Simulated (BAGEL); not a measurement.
# HF/3-21G (density fitting with qzvpp-jkfit) run of SiHClF2 (SMILES F[SiH](F)Cl)

What is the vertical ionisation energy of SiHClF2 at HF/3-21G (density fitting with qzvpp-jkfit)? 

The results are computed with BAGEL 1.2.2.

3 further runs of the same task are left out: 3 that didn't finish.

## (1) The molecule

The species is SiHClF2 (5 atoms), meant as a singlet with charge 0. As SMILES, `F[SiH](F)Cl`. The coordinates come from a PBE0-D4/def2-TZVP relaxation.

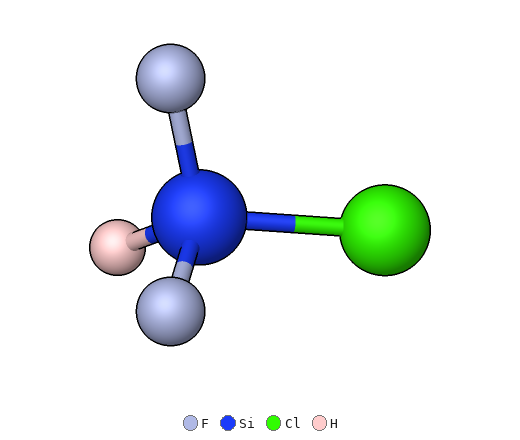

The structure, seen from a chosen angle (fluorine light blue, silicon blue, chlorine green, hydrogen pink).

## (2) A single-point energy at HF/3-21G (density fitting with qzvpp-jkfit)

input.json reads:

```json
{ "bagel" : [

{
  "title" : "molecule",
  "basis" : "3-21g",
  "df_basis" : "qzvpp-jkfit",
  "angstrom" : "true",
  "geometry" : [
    { "atom" : "F", "xyz" : [      -0.339600,      -0.621400,       1.420100 ] },
    { "atom" : "Si", "xyz" : [       0.095900,      -0.000200,       0.037800 ] },
    { "atom" : "F", "xyz" : [      -0.033500,       1.566800,       0.156500 ] },
    { "atom" : "Cl", "xyz" : [      -1.157500,      -0.656000,      -1.401500 ] },
    { "atom" : "H", "xyz" : [       1.484600,      -0.363000,      -0.254200 ] }
  ]
},

{ "title" : "hf" },

{ "title" : "print", "file" : "orbitals.molden", "orbitals" : "true" }

]}
```

Command:

```console
$ BAGEL_NUM_THREADS=1 BAGEL input.json > input.out
```

Standard output:

```text
* using 1 threads per process

  ===============================================================
  ===============================================================

  *** Geometry ***

  { "atom" : "F", "xyz" : [     -0.641751,     -1.174276,      2.683600 ] },
  { "atom" : "Si", "xyz" : [      0.181225,     -0.000378,      0.071432 ] },
  { "atom" : "F", "xyz" : [     -0.063306,      2.960823,      0.295742 ] },
  { "atom" : "Cl", "xyz" : [     -2.187358,     -1.239660,     -2.648451 ] },
  { "atom" : "H", "xyz" : [      2.805487,     -0.685971,     -0.480368 ] },

  Number of auxiliary basis functions:      428

  Since a DF basis is specified, we compute 2- and 3-index integrals:
    o Being stored without compression. Storage requirement is 0.007 GB

  Number of basis functions:       46
  Number of electrons      :       50

    * METHOD: MOLECULE                             0.12

  *** RHF ***

  === Nuclear Repulsion ===
   230.9265161393

      * DIIS with orbital gradients will be used.

  === RHF iteration (3-21g) ===
      0       -943.08189116          0.02806059           0.03
      1       -943.19935101          0.01606137           0.03
      2       -943.23720081          0.00090690           0.03
      3       -943.23755298          0.00023944           0.03
      4       -943.23758309          0.00006569           0.03
      5       -943.23758536          0.00001454           0.03
      6       -943.23758547          0.00000195           0.03
      7       -943.23758547          0.00000036           0.03
      8       -943.23758547          0.00000012           0.03
      9       -943.23758547          0.00000004           0.03
     10       -943.23758547          0.00000001           0.03
    * SCF iteration converged.

    * Permanent dipole moment:
           (   -0.827691,     0.139536,     0.041024) a.u.

    * METHOD: HF                                   0.39

    * METHOD: PRINT                                0.00

  ===============================================================
```

It took 0.77 s on 1 thread of Intel Xeon Platinum 8488C (Sapphire Rapids), shared host.

## (3) The doublet cation, same level

calc.json reads:

```json
{ "bagel": [

{
  "title": "molecule",
  "basis": "3-21g",
  "df_basis": "qzvpp-jkfit",
  "angstrom": "true",
  "geometry": [
    { "atom": "F", "xyz": [   -0.339600,   -0.621400,    1.420100 ] },
    { "atom": "Si", "xyz": [    0.095900,   -0.000200,    0.037800 ] },
    { "atom": "F", "xyz": [   -0.033500,    1.566800,    0.156500 ] },
    { "atom": "Cl", "xyz": [   -1.157500,   -0.656000,   -1.401500 ] },
    { "atom": "H", "xyz": [    1.484600,   -0.363000,   -0.254200 ] }
  ]
},
{
  "title": "uhf",
  "charge": 1,
  "nopen": 1
},
{
  "title": "print",
  "file": "orbitals.molden",
  "orbitals": "true"
}

]}
```

Command:

```console
$ BAGEL_NUM_THREADS=1 BAGEL calc.json > calc.out
```

Standard output:

```text
* using 1 threads per process

  ===============================================================
  ===============================================================

  *** Geometry ***

  { "atom" : "F", "xyz" : [     -0.641751,     -1.174276,      2.683600 ] },
  { "atom" : "Si", "xyz" : [      0.181225,     -0.000378,      0.071432 ] },
  { "atom" : "F", "xyz" : [     -0.063306,      2.960823,      0.295742 ] },
  { "atom" : "Cl", "xyz" : [     -2.187358,     -1.239660,     -2.648451 ] },
  { "atom" : "H", "xyz" : [      2.805487,     -0.685971,     -0.480368 ] },

  Number of auxiliary basis functions:      428

  Since a DF basis is specified, we compute 2- and 3-index integrals:
    o Being stored without compression. Storage requirement is 0.007 GB

  Number of basis functions:       46
  Number of electrons      :       50

    * METHOD: MOLECULE                             0.12

  *** Open-shell HF ***

  === Nuclear Repulsion ===
   230.9265161393

      * DIIS with orbital gradients will be used.

  === UHF iteration (3-21g) ===
      0       -942.54339906          0.05833484           0.06
      1       -942.70307904          0.03651015           0.05
      2       -942.74520450          0.02239104           0.05
      3       -942.76636499          0.00326763           0.05
      4       -942.77290259          0.00258415           0.06
      5       -942.77934280          0.00168627           0.05
      6       -942.78116733          0.00142067           0.06
      7       -942.78340517          0.00101661           0.06
      8       -942.78523650          0.00048893           0.06
      9       -942.78549268          0.00019441           0.07
     10       -942.78552044          0.00007407           0.06
     11       -942.78554288          0.00002540           0.06
     12       -942.78554824          0.00001652           0.07
     13       -942.78554973          0.00001205           0.06
     14       -942.78555082          0.00000508           0.06
     15       -942.78555085          0.00000095           0.06
     16       -942.78555085          0.00000032           0.06
     17       -942.78555085          0.00000019           0.07
     18       -942.78555085          0.00000010           0.05
     19       -942.78555085          0.00000006           0.05
     20       -942.78555085          0.00000004           0.05
     21       -942.78555085          0.00000003           0.05
     22       -942.78555085          0.00000002           0.06
     23       -942.78555085          0.00000001           0.06
    * SCF iteration converged.

    * S^2 (UHF) is 0.7525

    * Permanent dipole moment:
           (   -0.077589,     0.975113,     1.669734) a.u.

    * METHOD: UHF                                  1.50

    * METHOD: PRINT                                0.01

  ===============================================================
```

Wall time 1.8 s (1 thread of Intel Xeon Platinum 8488C (Sapphire Rapids), shared host).

## (4) Summary of results

Level: HF/3-21G (density fitting with qzvpp-jkfit).

```
                                          quantity          value
                     singlet SiHClF2: total energy  -943.23759 Eh
                    singlet SiHClF2: dipole moment         2.14 D
                      singlet SiHClF2: HOMO energy      -13.62 eV
                      singlet SiHClF2: LUMO energy        4.42 eV
                    singlet SiHClF2: HOMO–LUMO gap       18.05 eV
                      doublet cation: total energy  -942.78555 Eh
                              doublet cation: ⟨S²⟩          0.752
vertical ionisation energy (to the doublet cation)      12.300 eV
```

In words: The vertical ionisation energy comes to 12.30 eV (1187 kJ/mol). −ε(HOMO) before ionisation, 13.62 eV, is 1.32 eV above this ionisation energy.
